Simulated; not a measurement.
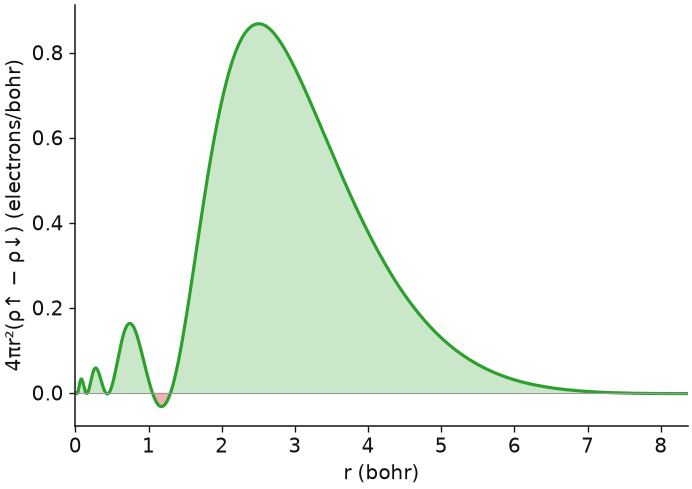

System: atomic thorium (Th), configuration [Rn] 6d2 7s2 (high spin). Computed with the in-house radial solver: scalar-relativistic Kohn-Sham, r2SCAN, spin-polarised, spherical densities, finite nucleus.

```
Z 90
configuration [Rn] 6d2 7s2 7p0 7d0
relativity scalar-relativistic
functional r2scan,r2scan
spin polarised
nucleus finite rms 5.7848 fm
c 137.035999084
```

The plot shows the radial spin density.

Question: What does the plot show?

Answer: The curve integrates to 2 unpaired electrons, held by 6d (+2). Its largest value, 0.868 electrons/bohr, lies near r = 2.5 bohr. Regions of the opposite sign hold 0.0096 electrons in all, from the polarisation of filled shells.

The run behind this took 0.32 s (wall time) on one thread (processor not recorded).
